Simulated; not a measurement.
# 88B₂O₃–12MgO (mol %) glass: pair distribution functions

An 88B₂O₃–12MgO (mol %) glass at 2.10 g/cm³. The cell comes from a melt at 3000 K, run with Guillot and Sator's pair potential (2007) with the boron terms of Wang and co-workers (2018) and cooled to 300 K at 50 K/ps. After that the atoms were relaxed with PBE in the fixed cell. g(r) compares the number of pairs at each distance with that of a uniform spread of atoms; distances are smeared by 0.05 Å. Other pairs aren't drawn.

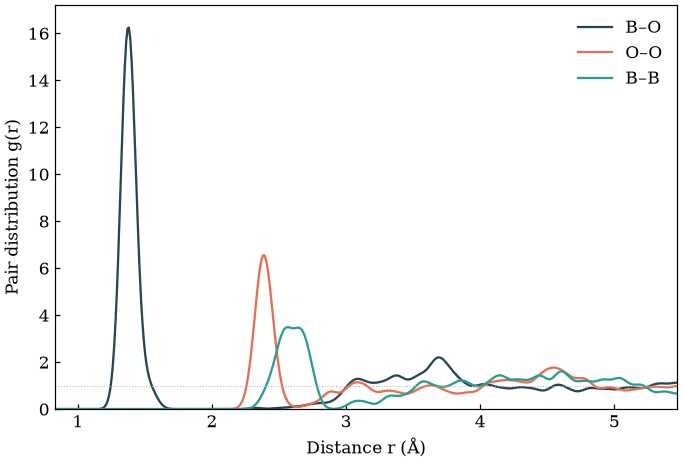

The B–O bonds average 1.39 Å, with a spread of 0.05 Å, and no B–O pair lies between 1.58 and 2.33 Å, so neighbours can be counted without a choice of cutoff: 3.09 for each B atom on average. Real B₂O₃ glass holds many flat rings of three boron atoms (boroxol rings); in this cell there are none. Beyond 5.5 Å, half the width of the box, the cell's own copies would show.

Unless a measurement is named, the values are calculated.

The run (relaxation of atoms, PBE, Mg3B44O69, 116 atoms, k-mesh 1×1×1, cutoff 420 eV) took 2.1 min on 4 threads of Intel Xeon Platinum 8375C at 2.90GHz (Ice Lake), shared host.
